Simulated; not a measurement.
## BeBr2: Wannier-function calculation

System: BeBr2 (Fm-3m, 3 atoms in the cell).
Method: DFT, PBE, plane waves, PAW.

The structure was built on a prototype by a generator. The geometry comes from this level: r2SCAN.

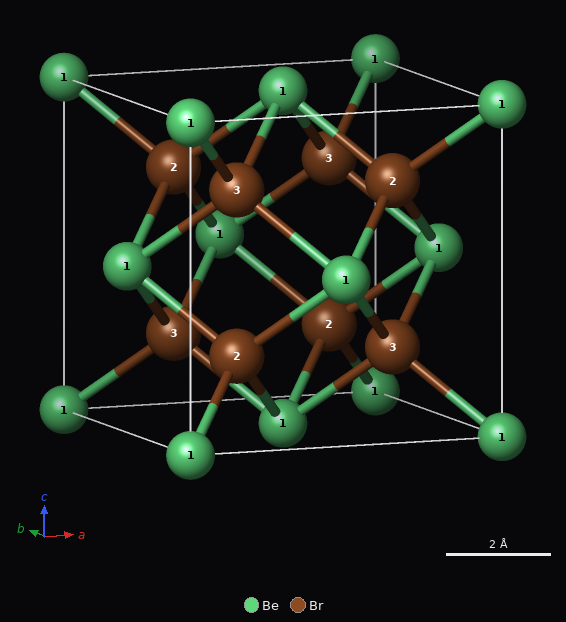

Figure 1. The structure as given in the input (ball-and-stick view of the cell 4 times as large as that of the calculation, set on its symmetry axes, seen slightly off an axis; atoms are numbered from 1 in the order of the input). An atom can appear more than once, as a periodic image. Near neighbours in the periodic cell (some may lie outside the picture): Be has 8 Br at 2.80 Å; Br has 4 Be at 2.80 Å.

The input:
```yaml
crystal:
  lattice:
    - [0.0, 3.2382838627, 3.2382838627]
    - [3.2382838627, 0.0, 3.2382838627]
    - [3.2382838627, 3.2382838627, 0.0]
  atoms:
    - { symbol: Be, position: [0.0, 0.0, 0.0] }
    - { symbol: Br, position: [0.25, 0.25, 0.25] }
    - { symbol: Br, position: [0.75, 0.75, 0.75] }
kpoints:
  mp_grid: { grid: [6, 6, 6] }
  band_path:
    path:
      - [[0.0, 0.0, 0.0], [0.5, -1.101435381914e-34, 0.5], [0.625, 0.25, 0.625]]
      - [[0.375, 0.375, 0.75], [0.0, 0.0, 0.0], [0.5, 0.5, 0.5], [0.5, 0.25, 0.75], [0.5, -1.101435381914e-34, 0.5]]
    npoints: 10
hamiltonian:
  xc: pbe
scf:
  occupations: { method: fixed }
  n_extra_bands: 7
output:
  forces: false
  stress: false
  eigenvalues: true
  wannier:
    kmesh: [4, 4, 4]
    projections: [{ species: Be, l: s, shell: 2 }, { species: Br, l: p, shell: 4 }]
    minimise: true
    write_hr: true
    conv_tol: 1.0e-08
    max_iter: 3
    disentanglement: { window: [-5.26, 16.98], frozen_window: [-2.26, 5.78] }
```

Hardware: 4 threads of Arm Neoverse V2, 24 GiB of memory available, shared host.

Launched with:
```bash
dft run input.yaml --threads 4 --pin off --max-ram 3686MiB --backend cpu --events-out ev --progress --plain --runs-dir out
```

What the program printed:
```
Error: invalid value for `output.wannier.max_iter`: must be ≥ 5; got 3
```

What the run reported:

- outcome: refused by the program
- space group (tolerance 0.01 Å): Fm-3m (225)

What went wrong:

Some settings of this run were drawn to be unusual or wrong. The program refused the input: “invalid value for `output.wannier.max_iter`: must be ≥ 5; got 3”

The run behind this (3 atoms in its input) lasted 0.04 s of wall time on 4 threads of Arm Neoverse V2. The machine was shared with other jobs. The program was a development build.
